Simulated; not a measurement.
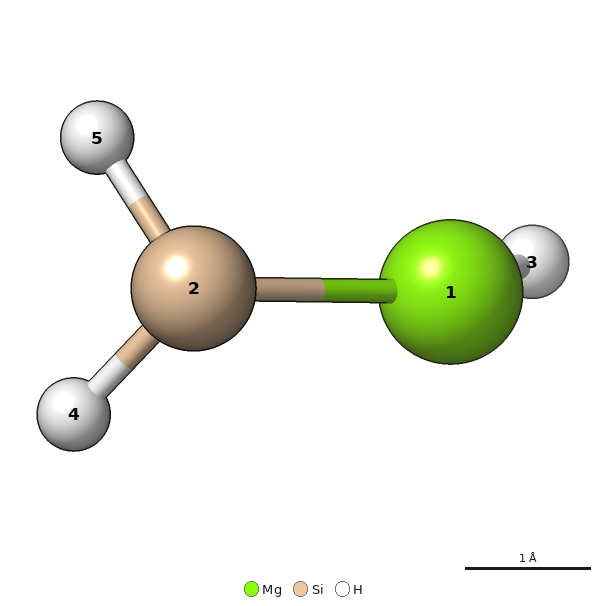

Figure made from data computed with an electronic-structure code.

Numbered structure. The species is neutral and a spin doublet. Geometry: atoms displaced at random (about 0.015 Å) from a stationary point of GFN2-xTB.

How are the neighbours of atom 2 arranged?

Si2 has 3 neighbours (Mg1 at 2.48, H4 at 1.48, H5 at 1.48 Å); the arrangement is trigonal pyramidal.

How are the neighbours of atom 1 arranged?

Mg1 has 2 neighbours (Si2 at 2.48, H3 at 1.73 Å); the arrangement is bent.

Cost: the CCSD(T)/def2-TZVPP run behind this (5 atoms in its input) needed 62 s on 4 threads (processor not recorded). The program was a development build.
